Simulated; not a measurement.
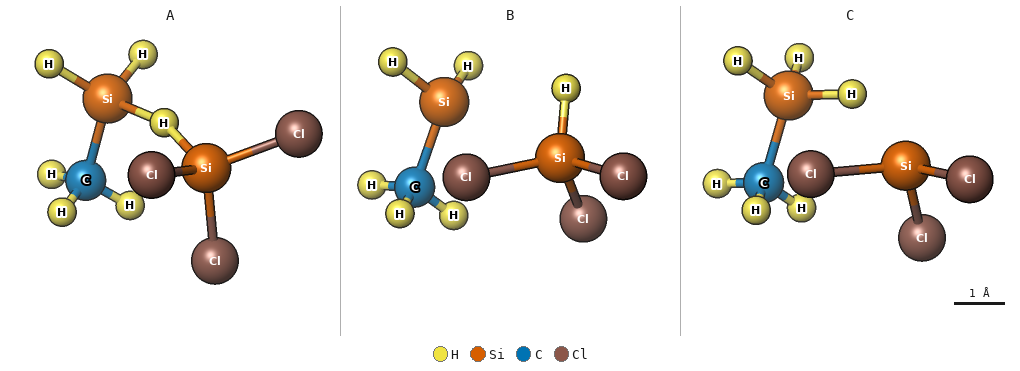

Three geometries of CH₆Cl₃Si₂ (multiplicity 2): a saddle point and the two minima that it joins, in shuffled order. The picture is a ball-and-stick view, seen from a free direction. Sticks join atoms that are closer than about 1.2 times the sum of their covalent radii (a little more with hydrogen).

Stationary points at PBE0-D4/def2-TZVP, single-point energies with PBE0-D4, CCSD(T), SPW92 (LDA) (def2-TZVPP where no basis is named). The energies are electronic, without zero-point or thermal terms, and both ends are the minima reached downhill from the saddle, with any fragments still in contact.

> Which frame is the transition state, what reaction does it lead through, and what barrier is to be expected?

Frame A is the saddle point. Counted by bonded pieces, C holds CH₆Si + SiCl₃ and B holds CH₅Si + SiHCl₃. From C over the saddle to B, a bond forms: H–Si (2.72 → 1.68 → 1.47 Å). A bond breaks: H–Si (1.50 → 1.85 → 3.40 Å). The saddle has one imaginary mode, 632i cm⁻¹. With PBE0-D4 the barrier is 26.7 kJ/mol from C and 22.9 kJ/mol from B, and B lies 3.8 kJ/mol above C.

```tsv
level	barrier from C (kJ/mol)	barrier from B (kJ/mol)	B less C (kJ/mol)
PBE0-D4	26.7	22.9	3.8
CCSD(T)	45.0	44.2	0.9
SPW92 (LDA)	8.5	−1.8	10.3
```

Limits of the set-up: the start holds two separate molecules, 2.7 Å apart at their closest, whose relative position is a soft coordinate.

Run times: 12 timed runs behind this (inputs of 12 atoms) took 4.3 s to 5.4 min of wall time each (median 14 s), on one NVIDIA H100 GPU, with 4 threads of AMD EPYC 7R13. Of these: PBE0-D4/def2-TZVPP (3 runs), 8 to 13 s each; CCSD(T)/def2-TZVPP (3 runs), 15 to 22 s each; PBE0-D4/def2-TZVP vibrational analysis (3 runs), 1.7 to 5.4 min each. This isn't a like-for-like benchmark. The hosts and some GPUs were shared, so the times are rough. The program was a development build.
